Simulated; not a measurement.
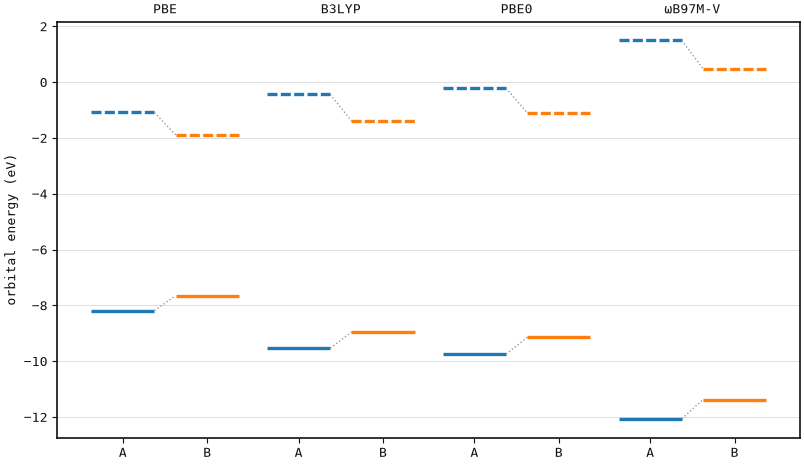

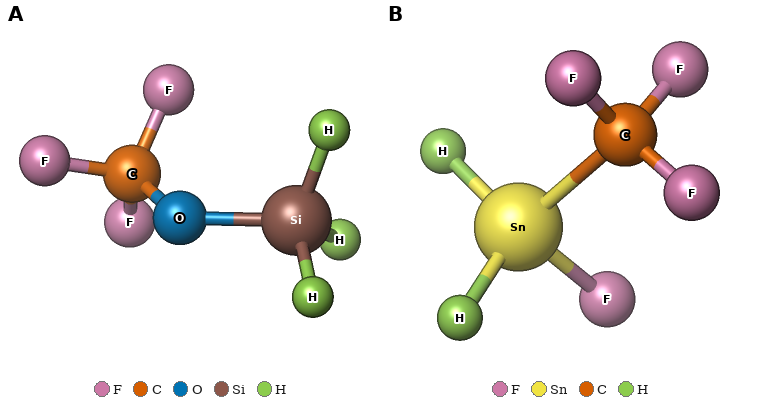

One change: A, CH₃F₃OSi (SMILES FC(F)(F)O[SiH3]), becomes B, CH₂F₄Sn (SMILES [F][SnH2][C](F)(F)F). SiH₃O (bound through O) on C is replaced by SnH₂F (bound through Sn). HOMO (solid) and LUMO (dashed) computed in def2-TZVPP at PBE0-D4/def2-TZVP geometries, both minima by their frequencies, gas phase. Empty levels above zero depend strongly on the basis.

Q: What does the change do to HOMO and LUMO?

A: PBE: the HOMO rises by 0.54 eV, the LUMO falls by 0.80 eV, and the separation goes from 7.10 to 5.76 eV. B3LYP: the HOMO rises by 0.58 eV, the LUMO falls by 0.95 eV, and the separation goes from 9.10 to 7.57 eV. PBE0: the HOMO rises by 0.60 eV, the LUMO falls by 0.88 eV, and the separation goes from 9.53 to 8.05 eV. ωB97M-V: the HOMO rises by 0.68 eV, the LUMO falls by 1.01 eV, and the separation goes from 13.55 to 11.87 eV.

Q: Do the functionals agree on the effect?

A: They agree on the direction for both levels; the HOMO shift lies between 0.54 and 0.68 eV and the LUMO shift between −1.01 and −0.80 eV, while the separations themselves differ by up to 6.5 eV between functionals.

Known limits of this run: core potentials past krypton; spin-orbit coupling is left out, and with Sn it can shift these values.
